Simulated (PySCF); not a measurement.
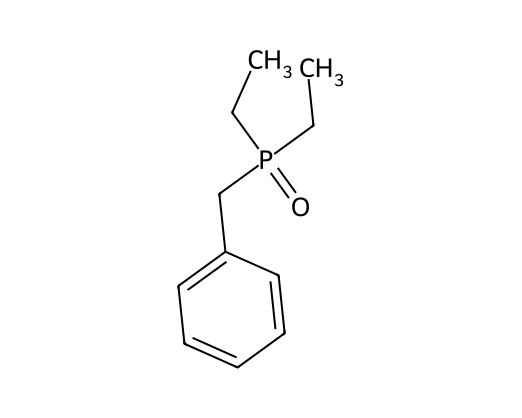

Write the SMILES.

CCP(=O)(CC)Cc1ccccc1

What is the molecular formula?

C11H17OP.

An optimisation with GFN2-xTB gave a structure of which point group?

Cs. Other conformers may differ.

More results for the same structure follow; atom numbers are the same in all pictures, views and colours differ. The geometry was computed by an optimisation with GFN2-xTB. No frequency run is at hand to confirm it as a minimum.

## Geometry

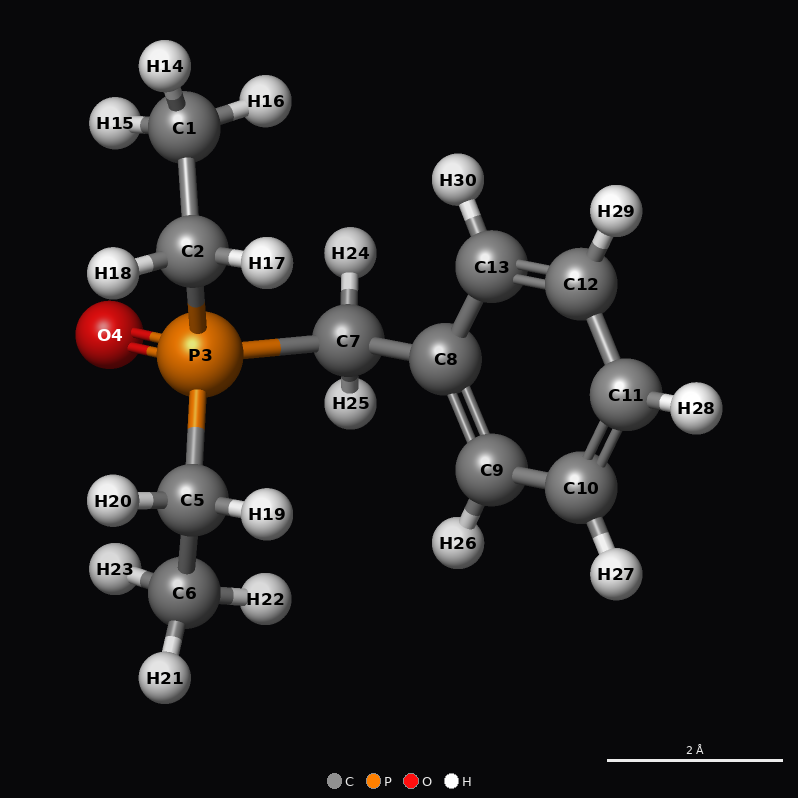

No frequency run is at hand to confirm it as a minimum.

Which atoms are bonded, and how long are the bonds? Leave out bonds to hydrogen.

```json
{"bond": "C1–C2", "length (Å)": "1.521", "order": "single"}
{"bond": "C2–P3", "length (Å)": "1.845", "order": "single"}
{"bond": "P3–O4", "length (Å)": "1.469", "order": "double"}
{"bond": "P3–C5", "length (Å)": "1.845", "order": "single"}
{"bond": "P3–C7", "length (Å)": "1.852", "order": "single"}
{"bond": "C5–C6", "length (Å)": "1.521", "order": "single"}
{"bond": "C7–C8", "length (Å)": "1.490", "order": "single"}
{"bond": "C8–C9", "length (Å)": "1.391", "order": "aromatic"}
{"bond": "C8–C13", "length (Å)": "1.390", "order": "aromatic"}
{"bond": "C9–C10", "length (Å)": "1.383", "order": "aromatic"}
{"bond": "C10–C11", "length (Å)": "1.384", "order": "aromatic"}
{"bond": "C11–C12", "length (Å)": "1.384", "order": "aromatic"}
{"bond": "C12–C13", "length (Å)": "1.383", "order": "aromatic"}
```

## NMR shielding

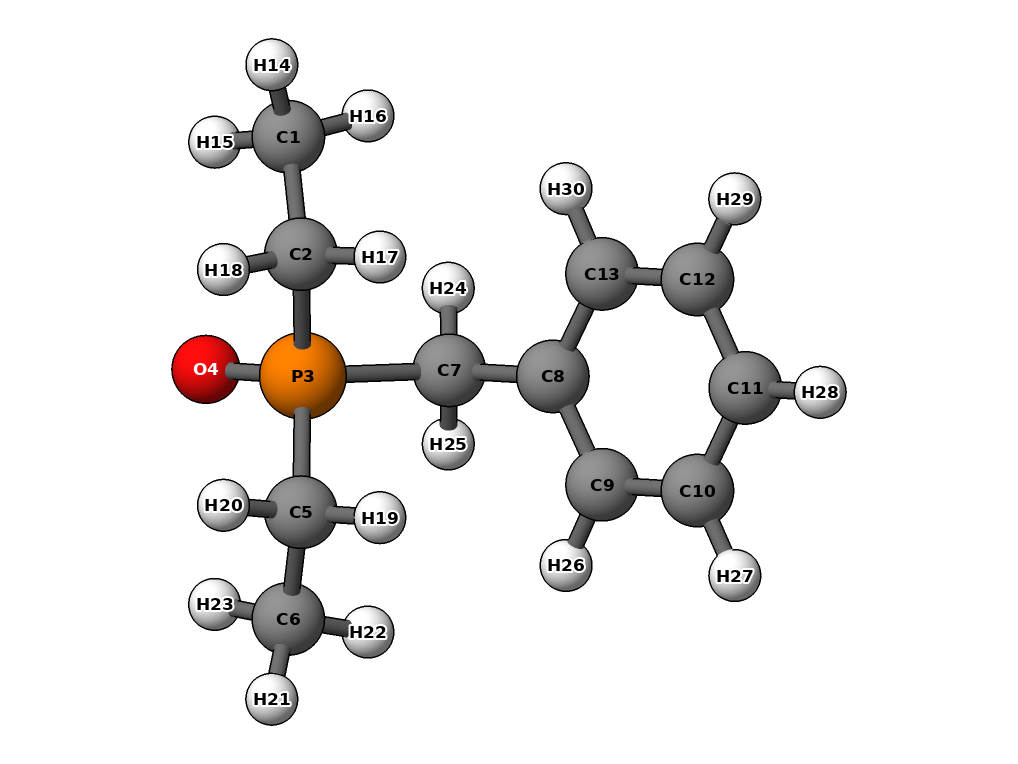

No frequency run is at hand to confirm it as a minimum. Properties computed with GIAO KT3/pcSseg-1 NMR shielding, non-relativistic, gas phase (PySCF 2.14.0). Principal shieldings σ11 ≤ σ22 ≤ σ33, span Ω = σ33 − σ11, skew κ = 3(σiso − σ22)/Ω.

Give the shielding tensors of the O atoms.

```csv
atom,σ11,σ22,σ33,σiso,Ω,κ
O4,119.2,274.8,337.8,244.0,218.6,−0.42
```

Shieldings and span in ppm.

## Electronic properties

No frequency run is at hand to confirm it as a minimum. Method: KT3/pcSseg-1, gas phase (PySCF 2.14.0).

What is the HOMO energy (Kohn–Sham orbital)?

−5.80 eV.

Estimate the LUMO energy (Kohn–Sham orbital).

−1.32 eV.

Give the dipole moment at this level.

3.57 D.

## Ring current

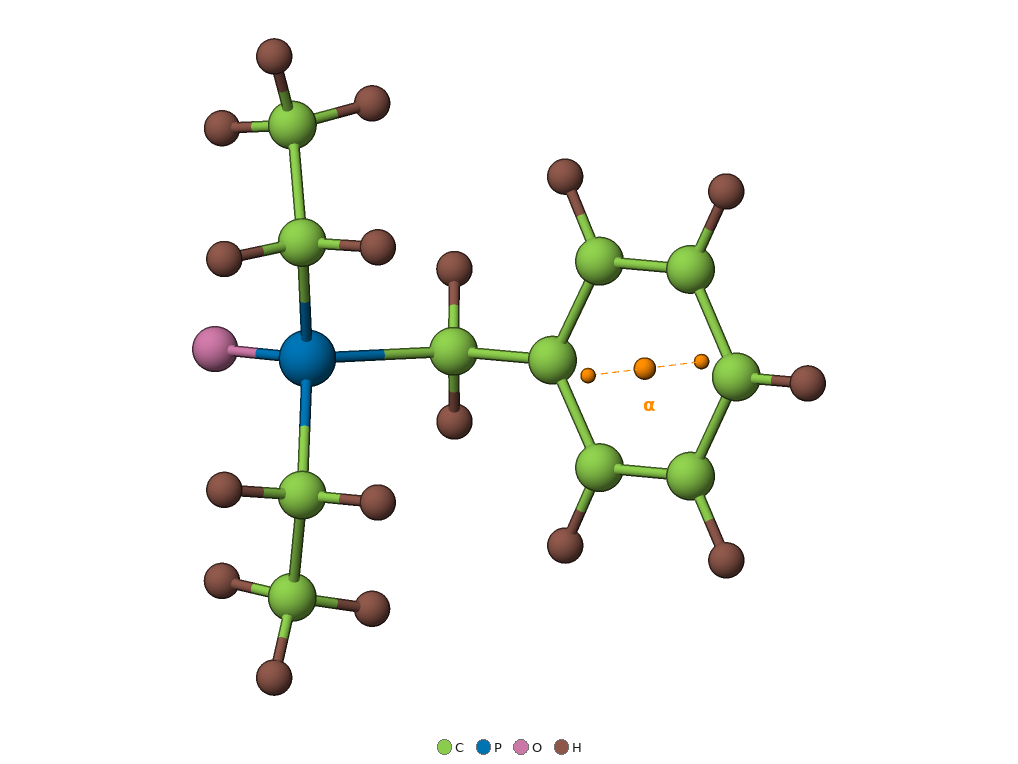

The small points mark where nucleus-independent chemical shifts (NICS) were computed: at the centre of each lettered ring and 1 Å above and below it. No frequency run is at hand to confirm it as a minimum. Properties computed with GIAO KT3/pcSseg-1 NMR shielding, non-relativistic, gas phase (PySCF 2.14.0).

Give NICS(0), NICS(1) and the out-of-plane component NICS(1)zz for each ring (means of the two sides).

| ring | members | NICS(0) | NICS(1) | NICS(1)zz |
| --- | --- | --- | --- | --- |
| α | C6 | −8.4 | −10.6 | −26.9 |

Values in ppm.

What do the values say about the ring currents?

Ring α: diatropic, as in an aromatic ring. NICS is one index among several.

The geometry is semi-empirical. Around P such bond lengths and angles can be off by a tenth of an ångström or more and by several degrees, and values that hang on the shape move with them.

The KT3/pcSseg-1 NMR shielding run behind this (30 atoms in its input) took 31 s (wall time) on one thread of Arm Neoverse V1, with a peak memory of 0.56 GiB. The host was shared with other jobs, which can slow a run.
